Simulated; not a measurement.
# λ, α²F and ρ(T) of ZrAl2 in the C11b ordering

Question: is the lattice of ZrAl2 in the C11b ordering stable, and if so, what are its coupling constant and resistivity?

Calculated with an electronic-structure code; DFT PBE, scalar-relativistic, plane waves, PAW.

The structure was built from a prototype and need not be the compound's stable phase.

**1. Set-up**

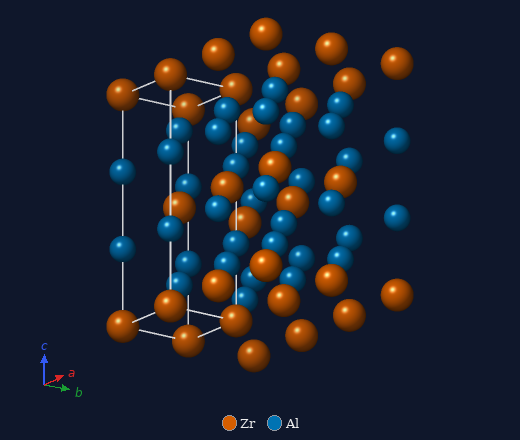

The starting structure, seen from a free direction (zirconium orange, aluminium blue). 3×2×1 cells are drawn. This picture shows the conventional cell, with its axes. Some periodic images of atoms are drawn too.

**2. Rough relaxation**

Large forces or a large pressure at the start call for a first relaxation with loose thresholds.

Contents of input.yaml:

```yaml
crystal:
  lattice:
    - [3.35132, 0.0, 0.0]
    - [0.0, 3.35132, 0.0]
    - [1.67566, 1.67566, 5.02698]
  atoms:
    - { symbol: Zr, position: [0.0, 0.0, 0.0] }
    - { symbol: Al, position: [0.66666667, 0.66666667, 0.66666667] }
    - { symbol: Al, position: [0.33333333, 0.33333333, 0.33333333] }
kpoints:
  mp_grid: { grid: [6, 6, 6] }
hamiltonian:
  xc: pbe
scf:
  occupations: { method: gaussian, width: 0.1 }
output:
  forces: true
  stress: true
  eigenvalues: true
relax:
  adjacent_minimum: "off"
  f_tol: 0.05
  max_steps: 80
  cell: { stress_tol: 0.5 }
```

Started as:

```console
$ dft run input.yaml --threads 4 --pin off --max-ram 8192MiB --backend cpu --events-out ev --progress --plain --runs-dir out
```

Numbers of over 12 decimals in the logs are rounded to 6 here.

The log of the run:

```text
The last accepted step is kept in <dir> (removed where the run ends without a failure and the disk answers)
Engine: dft, aarch64-unknown-linux-gnu
Pseudopotentials: kind: paw
Pseudopotential: Zr, paw, valence charge 12, recommended cutoff 420 eV (normal), Zr.paw
Pseudopotential: Al, paw, valence charge 3, recommended cutoff 420 eV (normal), Al.paw
Functional definition: PBE
  parameter kappa = 0.804
  parameter beta = 0.066725
  exchange = pbe_x(kappa = kappa, mu = beta*pi^2/3)
  correlation = pbe_c(beta = beta)
Crystal: 3 atoms, lattice volume = 56.460 Å³
Basis set: ecut = 420 eV, 1109 PW (Γ), exchange–correlation on 48×48×80 points (8 copies of the dense FFT grid, shifted against one another)
Bands: 13, of which v1, the nominal top of the filled ones, is band 9 counted from 1 (8 counted from 0)
Symmetry: 16 space group operations
Space group: I4/mmm (ITA 139), of the structure as read, at distance tolerance 3.8e-5 Å
k-points: 30 of 216
Non-local potential: Zr, projectors of the file, l = 0: 3, l = 1: 2, l = 2: 2, l = 3: 2
Non-local potential: Al, projectors of the file, l = 0: 2, l = 1: 2, l = 2: 1
PAW form: soft (Blöchl's): semilocal exchange-correlation on the pseudo side does not see the compensation charge
PAW one-centre angular grid: Zr, 590 points (default); XC on 64 Gauss nodes
PAW one-centre angular grid: Al, 110 points (default); XC on 64 Gauss nodes
Initial density: superposition of atomic densities (neutral atoms: chi_scale 0, normalization atom), corrected by the library's trained network
Initial wavefunctions: pseudopotential atomic-orbital guess
Functional: x = pbe(κ = 0.804, μ = 0.219515), c = pbe(β = 0.066725)
SCF iter   1: F=—  HF=-5259.477299 eV  |F-HF|=—  |Δ(HF+E_count)|=         —  Δρ=4.48e-3  dr2=2.97e-2  ethr=1.77e-3  ⟨swp⟩=5.4  Hψ=2207  notcnv=0
preconditioner: auto → Kerker (q_TF=auto, 2.255 Å⁻¹)  [metal: Δε(μ)=0.059 eV  Ē_g=5.242 eV  σ=0.100 eV  W_gap=0.32  n_scr=10 (ndim 8)  ℏωp=15.6 eV  f_vac=0.000  D(μ)=1.49/eV (n_scr^D=10)]
SCF iter   2: F=—  HF=-5259.471847 eV  |F-HF|=—  |Δ(HF+E_count)|=   5.45e-3  Δρ=2.14e-3  dr2=5.40e-3  ethr=1.65e-4  ⟨swp⟩=1.0  Hψ=630  notcnv=0
SCF iter   3: F=—  HF=-5259.470681 eV  |F-HF|=—  |Δ(HF+E_count)|=   1.17e-3  Δρ=5.58e-4  dr2=2.17e-4  ethr=3.00e-5  ⟨swp⟩=2.0  Hψ=471  notcnv=0
SCF iter   4: F=—  HF=-5259.470604 eV  |F-HF|=—  |Δ(HF+E_count)|=   7.72e-5  Δρ=8.68e-5  dr2=3.27e-6  ethr=1.21e-6  ⟨swp⟩=2.7  Hψ=656  notcnv=0
SCF iter   5: F=—  HF=-5259.470589 eV  |F-HF|=—  |Δ(HF+E_count)|=   1.52e-5  Δρ=1.38e-5  dr2=1.38e-7  ethr=1.82e-8  ⟨swp⟩=2.7  Hψ=570  notcnv=0
SCF iter   6: F=-5259.470589 eV  HF=-5259.470589 eV  |F-HF|=1.69e-10  |Δ(HF+E_count)|=   2.93e-8  Δρ=2.30e-6  dr2=2.30e-9  ethr=5.56e-10  ⟨swp⟩=4.7  Hψ=1417  notcnv=0
SCF 1 converged in 6 iterations: F = -5259.470589 eV  dr2 = 2.30e-9
  greatest PAW one-centre occupation: 0.996 electrons in one spin orbital (limit 2), on the Zr atom at site 0 (counted from 0), in its partial waves of l = 0
relax step   1: F+E_penalty+E_count = -5259.47058900 eV  Δ(F+E_penalty+E_count) = +0.000e0 eV  max|allowed force component| = 1.075e0 eV/Å  Δτ_max = 0.0000 Å  P = -1.036 GPa  Ω = 56.460 Å³  (6 SCF iters, dr2 threshold 1.00e-7 eV, accepted)
Crystal: 3 atoms, lattice volume = 55.322 Å³
Basis set: ecut = 420 eV, 1085 PW (Γ), exchange–correlation on 48×48×80 points (8 copies of the dense FFT grid, shifted against one another)
Initial density: handed on by an earlier stage of this run
Initial wavefunctions: those handed on with the density
iter 1 solved again at ethr=2.77e-3 eV; its pass at ethr=3.10e-3 eV (dr2=4.99e-1 eV) is discarded
SCF iter   1: F=—  HF=-5259.715072 eV  |F-HF|=—  |Δ(HF+E_count)|=         —  Δρ=1.38e-2  dr2=4.99e-1  ethr=2.77e-3  ⟨swp⟩=1.0  Hψ=2781  notcnv=0
preconditioner: auto → Kerker (q_TF=auto, 2.263 Å⁻¹)  [metal: Δε(μ)=0.030 eV  Ē_g=5.465 eV  σ=0.100 eV  W_gap=0.17  n_scr=10 (ndim 8)  ℏωp=15.8 eV  f_vac=0.000  D(μ)=2.91/eV (n_scr^D=32)]
SCF iter   2: F=—  HF=-5259.646371 eV  |F-HF|=—  |Δ(HF+E_count)|=   6.87e-2  Δρ=5.10e-3  dr2=4.90e-2  ethr=2.77e-3  ⟨swp⟩=2.0  Hψ=473  notcnv=0
SCF iter   3: F=—  HF=-5259.638872 eV  |F-HF|=—  |Δ(HF+E_count)|=   7.50e-3  Δρ=2.02e-3  dr2=4.26e-3  ethr=2.72e-4  ⟨swp⟩=1.2  Hψ=506  notcnv=0
SCF iter   4: F=—  HF=-5259.638143 eV  |F-HF|=—  |Δ(HF+E_count)|=   7.29e-4  Δρ=3.08e-4  dr2=8.02e-5  ethr=2.36e-5  ⟨swp⟩=2.0  Hψ=537  notcnv=0
SCF iter   5: F=—  HF=-5259.638189 eV  |F-HF|=—  |Δ(HF+E_count)|=   4.64e-5  Δρ=5.53e-5  dr2=1.32e-6  ethr=4.46e-7  ⟨swp⟩=1.9  Hψ=453  notcnv=0
SCF iter   6: F=-5259.638189 eV  HF=-5259.638189 eV  |F-HF|=5.55e-8  |Δ(HF+E_count)|=   4.39e-8  Δρ=1.09e-5  dr2=1.02e-7  ethr=1.67e-9  ⟨swp⟩=5.2  Hψ=1853  notcnv=0
SCF 2 converged in 6 iterations: F = -5259.638189 eV  dr2 = 1.02e-7
relax step   2: F+E_penalty+E_count = -5259.63818887 eV  Δ(F+E_penalty+E_count) = -1.676e-1 eV  max|allowed force component| = 7.463e-1 eV/Å  Δτ_max = 0.1979 Å  P = -0.492 GPa  Ω = 55.322 Å³  energy of the carried Pulay correction = +3.204e-4 eV  (6 SCF iters, dr2 threshold 3.00e-7 eV, accepted)
Crystal: 3 atoms, lattice volume = 55.109 Å³
iter 1 solved again at ethr=7.20e-4 eV; its pass at ethr=3.10e-3 eV (dr2=1.30e-1 eV) is discarded
SCF iter   1: F=—  HF=-5259.725873 eV  |F-HF|=—  |Δ(HF+E_count)|=         —  Δρ=6.72e-3  dr2=1.26e-1  ethr=7.20e-4  ⟨swp⟩=1.0  Hψ=2643  notcnv=0
preconditioner: auto → none  [insulator: Δε(μ)=0.165 eV  Ē_g=5.322 eV  σ=0.100 eV  W_gap=0.68  n_scr=10 (ndim 8)  ℏωp=15.8 eV  f_vac=0.000  D(μ)=0.94/eV (n_scr^D=2)  ε∞_Penn≈9.8]
SCF iter   2: F=—  HF=-5259.704046 eV  |F-HF|=—  |Δ(HF+E_count)|=   2.18e-2  Δρ=2.76e-3  dr2=2.05e-2  ethr=7.01e-4  ⟨swp⟩=2.1  Hψ=629  notcnv=0
SCF iter   3: F=—  HF=-5259.700474 eV  |F-HF|=—  |Δ(HF+E_count)|=   3.57e-3  Δρ=9.08e-4  dr2=1.02e-3  ethr=1.14e-4  ⟨swp⟩=1.2  Hψ=599  notcnv=0
SCF iter   4: F=—  HF=-5259.700337 eV  |F-HF|=—  |Δ(HF+E_count)|=   1.37e-4  Δρ=2.83e-4  dr2=1.38e-4  ethr=5.66e-6  ⟨swp⟩=2.0  Hψ=482  notcnv=0
SCF iter   5: F=—  HF=-5259.700312 eV  |F-HF|=—  |Δ(HF+E_count)|=   2.51e-5  Δρ=7.38e-5  dr2=5.91e-6  ethr=7.68e-7  ⟨swp⟩=1.2  Hψ=412  notcnv=0
SCF iter   6: F=-5259.700311 eV  HF=-5259.700312 eV  |F-HF|=1.69e-7  |Δ(HF+E_count)|=   6.78e-7  Δρ=1.29e-5  dr2=2.24e-7  ethr=1.67e-9  ⟨swp⟩=3.4  Hψ=1489  notcnv=0
SCF 3 converged in 6 iterations: F = -5259.700311 eV  dr2 = 2.24e-7
relax step   3: F+E_penalty+E_count = -5259.70031141 eV  Δ(F+E_penalty+E_count) = -6.212e-2 eV  max|allowed force component| = 5.847e-2 eV/Å  Δτ_max = 0.0864 Å  P = -0.305 GPa  Ω = 55.109 Å³  energy of the carried Pulay correction = +3.811e-4 eV  (6 SCF iters, dr2 threshold 3.00e-7 eV, accepted)
[...]
relax step   4: F+E_penalty+E_count = -5259.70431539 eV  Δ(F+E_penalty+E_count) = -4.004e-3 eV  max|allowed force component| = 9.196e-3 eV/Å  Δτ_max = 0.0004 Å  P = +0.213 GPa  Ω = 54.793 Å³  energy of the carried Pulay correction = +4.717e-4 eV  (6 SCF iters, dr2 threshold 3.00e-7 eV, accepted)
[...]
relax step   5: F+E_penalty+E_count = -5259.70465952 eV  Δ(F+E_penalty+E_count) = -3.441e-4 eV  max|allowed force component| = 6.667e-3 eV/Å  Δτ_max = 0.0004 Å  P = -0.018 GPa  Ω = 54.915 Å³  energy of the carried Pulay correction = +4.366e-4 eV  (4 SCF iters, dr2 threshold 3.00e-7 eV, accepted)
Initial wavefunctions: pseudopotential atomic-orbital guess (no wavefunctions were taken with the density)
iter 1 solved again at ethr=5.87e-8 eV; its pass at ethr=3.10e-3 eV (dr2=1.06e-5 eV) is discarded
SCF iter   1: F=—  HF=-5259.704908 eV  |F-HF|=—  |Δ(HF+E_count)|=         —  Δρ=7.32e-5  dr2=2.96e-7  ethr=5.87e-8  ⟨swp⟩=3.0  Hψ=3303  notcnv=0
preconditioner: auto → Kerker (q_TF=auto, 2.265 Å⁻¹)  [metal: Δε(μ)=0.102 eV  Ē_g=5.378 eV  σ=0.100 eV  W_gap=0.48  n_scr=10 (ndim 8)  ℏωp=15.8 eV  f_vac=0.000  D(μ)=1.66/eV (n_scr^D=10)]
SCF iter   2: F=—  HF=-5259.704906 eV  |F-HF|=—  |Δ(HF+E_count)|=   2.09e-6  Δρ=3.83e-5  dr2=8.10e-8  ethr=1.64e-9  ⟨swp⟩=2.1  Hψ=533  notcnv=0
SCF iter   3: F=-5259.704907 eV  HF=-5259.704907 eV  |F-HF|=4.79e-10  |Δ(HF+E_count)|=   7.69e-7  Δρ=1.56e-6  dr2=7.76e-10  ethr=1.67e-11  ⟨swp⟩=3.1  Hψ=1656  notcnv=0
SCF 6 converged in 3 iterations: F = -5259.704907 eV  dr2 = 7.76e-10
relax step   6: F+E_penalty+E_count = -5259.70490702 eV  Δ(F+E_penalty+E_count) = -2.475e-4 eV  max|allowed force component| = 6.762e-3 eV/Å  Δτ_max = 0.0000 Å  P = -0.017 GPa  Ω = 54.915 Å³  stress off target by 4.55e-2 GPa  SCF on the basis re-selected at this cell (its energy is not comparable with the rows above)  (3 SCF iters)
basis re-selected at this cell: Δ(F+E_penalty+E_count) = -2.475e-4 eV, ΔP = +0.002 GPa vs the last step (what re-selecting the basis moved, of the pressure what is left beyond the Pulay correction that the steps carried, after the strain that the cell walked since its last selection, with what the two solves' SCF thresholds leave and, on support functions, any second-order correction that the steps lacked; it is no m [...]
SCF converged after 3 iterations
Free energy (F): -5259.704907 eV
Harris-Foulkes:  -5259.704907 eV  (|F-HF|=4.79e-10)
Internal energy: -5259.696607 eV  (E = F + TS)
E sigma→0 (E₀):  -5259.700757 eV
Entropy (-TS):   -0.008300 eV (-2.767 meV/atom)
Fermi energy:    10.481990 eV
--- Per-component energies (eV) ---
  E_band       = -99.074259
  E_kinetic    = 379.034850
  E_local      = -887.344206  (includes V_loc(G=0)·N_el)
  E_nonlocal   = 101.316842
  E_hartree    = 322.625663
  E_xc         = -241.481894
  E_vxc        = -249.319852  (∫ρ·V_xc dr)
  E_paw        = -3889.010061  (= ΣΔE_a)
  E_vpaw       = -88.013099  (= ΣTr[D̂ρ^β])
  E_aug_tail   = 0.000021  (compensation charges beyond the density's cutoff)
  E_ewald      = -1044.837822
  E_smearing   = -0.008300  (= −TS)
  E_closure    = -0.000000  (closes the sum)
  Σ components = -5259.704907   (vs F -5259.704907, Δ=0.00e0)
--- Forces (eV/Å), atoms counted from 1 ---
  atom   1  Zr    -0.00000000     0.00000000     0.00000000
  atom   2  Al    -0.00000000     0.00000000     0.00676163
  atom   3  Al    -0.00000000     0.00000000    -0.00676163
  max |Σ_I F_I| component: 2.60e-18 eV/Å
--- Stress (GPa, compression-positive) ---
       -0.045528       0.000000       0.000000
        0.000000      -0.045528       0.000000
        0.000000       0.000000       0.041434
  P = ⅓ Tr σ = -0.0165 GPa (-0.165 kbar)
--- Band table (eV; the first three rows and the last of 30) ---
  k-point 0: bands = [... 5 lower, 6.6815, 6.9705, 9.5507, 11.7972, 11.7972, 13.2957, 14.6391, 14.8834]
  k-point 1: bands = [... 5 lower, 5.5276, 8.1193, 9.5200, 11.9242, 11.9242, 13.0310, 14.6430, 15.1137]
  k-point 2: bands = [... 5 lower, 4.4485, 9.1468, 9.4612, 12.2668, 12.2668, 12.6474, 14.4238, 14.4238]
  k-point 29: bands = [... 5 lower, 7.0815, 7.4721, 8.2803, 9.6025, 9.6631, 10.7176, 12.1882, 13.7820]
--- Relaxed structure (5 steps of the walk, 5 accepted, 1 SCFs on fresh bases) ---
  F+E_penalty+E_count = -5259.70490702 eV   max|allowed force component| = 6.762e-3 eV/Å   (the final SCF, on the basis selected at the relaxed cell)
  cell:  # Å, volume = 54.9152 Å³
    - [3.218701, 0, 0.0]
    - [0, 3.218701, 0.0]
    - [1.609350, 1.609350, 5.300675]
  atoms:
    - { symbol: Zr, position: [0, 0, 0.0] }
    - { symbol: Al, position: [0.677754, 0.677754, 0.644493] }
    - { symbol: Al, position: [0.322246, 0.322246, 0.355507] }
```

It took 2.4 s on 4 threads of Arm Neoverse V2, shared host; peak memory 0.34 GiB; 8.2 s of CPU time.

Step by step:

| step | energy less that of the first step (eV) | largest force component (eV/Å) | pressure (GPa) | volume (Å³) |
| --- | --- | --- | --- | --- |
| 1 | 0.0000 | 1.0746 | -1.04 | 56.46 |
| 2 | -0.1676 | 0.7463 | -0.49 | 55.32 |
| 3 | -0.2297 | 0.0585 | -0.31 | 55.11 |
| 4 | -0.2337 | 0.0092 | 0.21 | 54.79 |
| 5 | -0.2341 | 0.0067 | -0.02 | 54.92 |
| 6* | -0.2343 | 0.0068 | -0.02 | 54.92 |

Relaxation steps marked * repeat the geometry before them on a plane-wave basis chosen anew for their cell, so energy and pressure can jump there.

The run keeps the 16 symmetry operations that it works with, so distortions that break them were not tested.

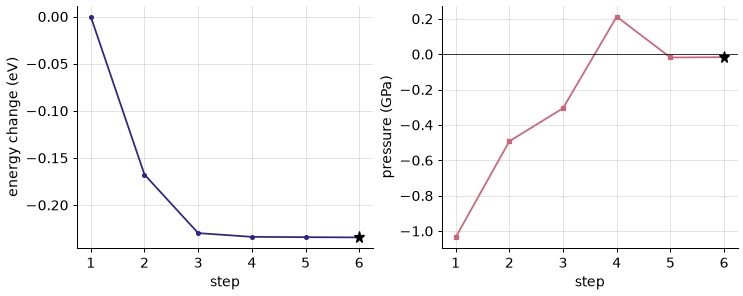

Energy and pressure along the relaxation. Stars mark steps on a basis chosen anew.

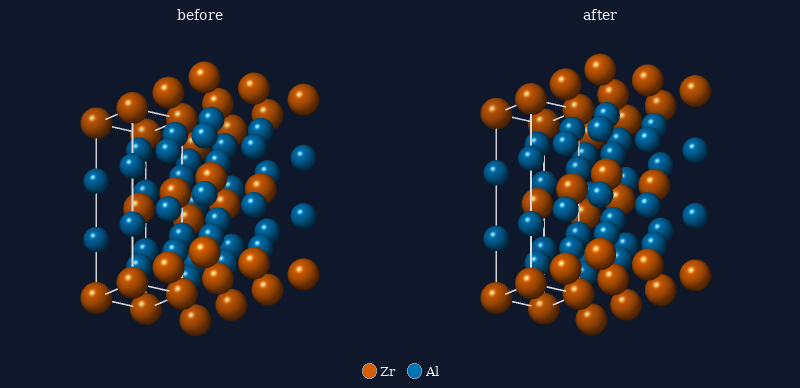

Before and after, at one scale.

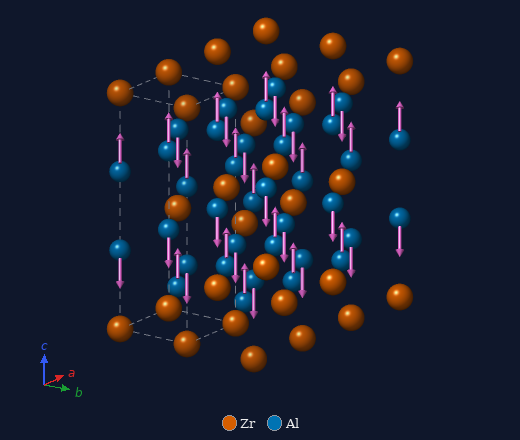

Displacements in the relaxation, exaggerated, measured against the changing cell; the longest in the cell stands for 0.12 Å. 3×2×1 conventional cells are drawn. Some periodic images of atoms are drawn too.

```csv
"conventional cell, symmetrised",before,after,change
a (Å),3.351,3.219,-4.0 %
b (Å),3.351,3.219,-4.0 %
c (Å),10.054,10.601,+5.4 %
volume (Å³/atom),18.82,18.31,-2.7 %
```

The atoms that moved most (Å, as changes of fractional coordinates times the final cell):

```csv
atom,dx,dy,dz,length
Al3,0.000,0.000,0.118,0.118
Al2,0.000,0.000,-0.118,0.118
```

The relaxed structure:

```
Zr Al
1.0
     3.21870    0.00000    0.00000
     0.00000    3.21870    0.00000
     1.60935    1.60935    5.30067
Zr Al
1 2
Direct
  0.00000 0.00000 0.00000
  0.67775 0.67775 0.64449
  0.32225 0.32225 0.35551
```

This step gave:

| Item | Value |
| --- | --- |
| pressure | -0.01654 GPa |
| volume per atom | 18.31 Å³ |
| metallic on mesh | yes |
| gap on the k-mesh | 0 eV |

The largest force is now 0.0068 eV/Å and the largest stress component 0.046 GPa.

**3. Relaxation**

Lattice constant and positions set the bands and the force constants, so the cell is relaxed first.

input.yaml, the sections that differ from step 2:

```yaml
crystal:
  lattice:
    - [3.2187005231, 0.0, 0.0]
    - [0.0, 3.2187005231, 0.0]
    - [1.6093502616, 1.6093502616, 5.3006748231]
  atoms:
    - { symbol: Zr, position: [0.0, 0.0, 0.0] }
    - { symbol: Al, position: [0.6777537382, 0.6777537382, 0.6444925237] }
    - { symbol: Al, position: [0.3222462618, 0.3222462618, 0.3555074763] }
kpoints:
  mp_grid: { grid: [10, 10, 10] }
relax:
  adjacent_minimum: "off"
  f_tol: 0.005
  max_steps: 80
  cell: { stress_tol: 0.05 }
# hamiltonian, scf, output: as in step 2
```

The log of the run:

```text
[the first part of the log is left out]
  E_vxc        = -249.392062  (∫ρ·V_xc dr)
  E_paw        = -3889.027901  (= ΣΔE_a)
  E_vpaw       = -88.039434  (= ΣTr[D̂ρ^β])
  E_aug_tail   = 0.000021  (compensation charges beyond the density's cutoff)
  E_ewald      = -1034.759190
  E_smearing   = -0.006858  (= −TS)
  E_closure    = 0.000000  (closes the sum)
  Σ components = -5259.745225   (vs F -5259.745225, Δ=0.00e0)
--- Forces (eV/Å), atoms counted from 1 ---
  atom   1  Zr    -0.00000000    -0.00000000     0.00000000
[...]
--- Band table (eV; the first three rows and the last of 102) ---
[...]
--- Relaxed structure (5 steps of the walk, 5 accepted, 1 SCFs on fresh bases) ---
[...]
cell:  # Å, volume = 54.8655 Å³
    - [3.159814, 3.67096416697575e-18, -1.4902900743607685e-11]
    - [3.670964166930203e-18, 3.159814, -1.4902910400374856e-11]
    - [1.579907, 1.579907, 5.495112]
  atoms:
    - { symbol: Zr, position: [-1.1079271910990054e-19, -1.1079271911259655e-19, 2.2158543821766613e-19] }
    - { symbol: Al, position: [0.676355, 0.676355, 0.647289] }
    - { symbol: Al, position: [0.323645, 0.323645, 0.352711] }
[key lines of the parts left out:]
P = ⅓ Tr σ = 0.0095 GPa (0.095 kbar)
```

Wall time 5.8 s (4 threads); peak memory 0.4 GiB; 21 s of CPU time.

Relaxation path:

```
step  energy less that of the first step (eV)  largest force component (eV/Å)  pressure (GPa)  volume (Å³)
   1                                   0.0000                          0.0064            0.00        54.92
   2                                  -0.0163                          0.1039            0.12        54.78
   3                                  -0.0177                          0.0448            0.45        54.63
   4                                  -0.0182                          0.0018           -0.14        54.95
   5                                  -0.0183                          0.0014            0.00        54.87
   6                                  -0.0185                          0.0011            0.01        54.87
```

The log counts 1 steps on a newly chosen plane-wave basis, not all of them marked here; energy and pressure can jump at such steps.

```
conventional cell, symmetrised  before   after  change
                         a (Å)   3.219   3.160  -1.8 %
                         b (Å)   3.219   3.160  -1.8 %
                         c (Å)  10.601  10.990  +3.7 %
              volume (Å³/atom)   18.31   18.29  -0.1 %
```

The atoms that moved most (Å, as changes of fractional coordinates times the final cell):

```
atom     dx     dy      dz  length
 Al2  0.000  0.000   0.015   0.015
 Al3  0.000  0.000  -0.015   0.015
```

The relaxed structure:

```xyz
3
Lattice="3.1598 0.0000 0.0000 0.0000 3.1598 0.0000 1.5799 1.5799 5.4951" Properties=species:S:1:pos:R:3 pbc="T T T"
Zr    0.0000    0.0000    0.0000
Al    3.1598    3.1598    3.5569
Al    1.5799    1.5799    1.9382
```

This step gave:

```yaml
pressure: 0.009482 GPa
volume_per_atom: 18.29 Å³
```

The largest force is now 0.0011 eV/Å and the largest stress component 0.038 GPa.

**4. Relaxing tightly for phonons**

Phonons are second derivatives about the minimum, so the remaining forces must be small: the thresholds are tightened.

Contents of input.yaml:

```yaml
crystal:
  lattice:
    - [3.1598140552, 0.0, 0.0]
    - [0.0, 3.1598140552, 0.0]
    - [1.5799070276, 1.5799070276, 5.4951115536]
  atoms:
    - { symbol: Zr, position: [0.0, 0.0, 0.0] }
    - { symbol: Al, position: [0.6763554529, 0.6763554529, 0.6472890941] }
    - { symbol: Al, position: [0.3236445471, 0.3236445471, 0.3527109059] }
kpoints:
  mp_grid: { grid: [10, 10, 10] }
hamiltonian:
  xc: pbe
scf:
  occupations: { method: methfessel_paxton, width: 0.2 }
output:
  forces: true
  stress: true
  eigenvalues: true
relax:
  adjacent_minimum: "off"
  f_tol: 0.001
  max_steps: 60
  cell: { stress_tol: 0.01 }
```

The log of the run:

```text
[the first part of the log is left out]
  E_vxc        = -249.394908  (∫ρ·V_xc dr)
  E_paw        = -3889.028866  (= ΣΔE_a)
  E_vpaw       = -88.040585  (= ΣTr[D̂ρ^β])
  E_aug_tail   = 0.000021  (compensation charges beyond the density's cutoff)
  E_ewald      = -1034.504656
  E_smearing   = 0.002608  (= −TS)
  E_closure    = 0.000000  (closes the sum)
  Σ components = -5259.740786   (vs F -5259.740786, Δ=0.00e0)
--- Forces (eV/Å), atoms counted from 1 ---
  atom   1  Zr    -0.00000000    -0.00000000     0.00000000
[...]
0.000000      -0.004081       0.000000
        0.000000       0.000000       0.003239
  P = ⅓ Tr σ = -0.0016 GPa (-0.016 kbar)
--- Band table (eV; the first three rows and the last of 102) ---
[...]
--- Relaxed structure (4 steps of the walk, 4 accepted, 1 SCFs on fresh bases) ---
[...]
cell:  # Å, volume = 54.8623 Å³
    - [3.158213, 0, 0.0]
    - [0, 3.158213, 0.0]
    - [1.579106, 1.579106, 5.500357]
  atoms:
    - { symbol: Zr, position: [0, 0, 0.0] }
    - { symbol: Al, position: [0.676345, 0.676345, 0.647311] }
    - { symbol: Al, position: [0.323655, 0.323655, 0.352689] }
```

Wall time 4.7 s (4 threads); peak memory 0.4 GiB; 17 s of CPU time.

Little changed from the start: no atom moved by 0.005 Å and no cell edge by 0.1 %.

Numbers from this step:

```
pressure : -0.001641 GPa
```

The largest force is now 1.9e-5 eV/Å and the largest stress component 0.0041 GPa, small enough for phonons.

(Part 1 of 4 ends here.)

[Logs are printed without paths, hosts, clocks, repeated set-up lines and the standing remarks that a program may print on its own settings, such as how far it seeks lower states.]

[Hosts, paths, dates, database ids (printed as entryN), source tags and the programs' standing remarks are cut or masked in the printed files.]
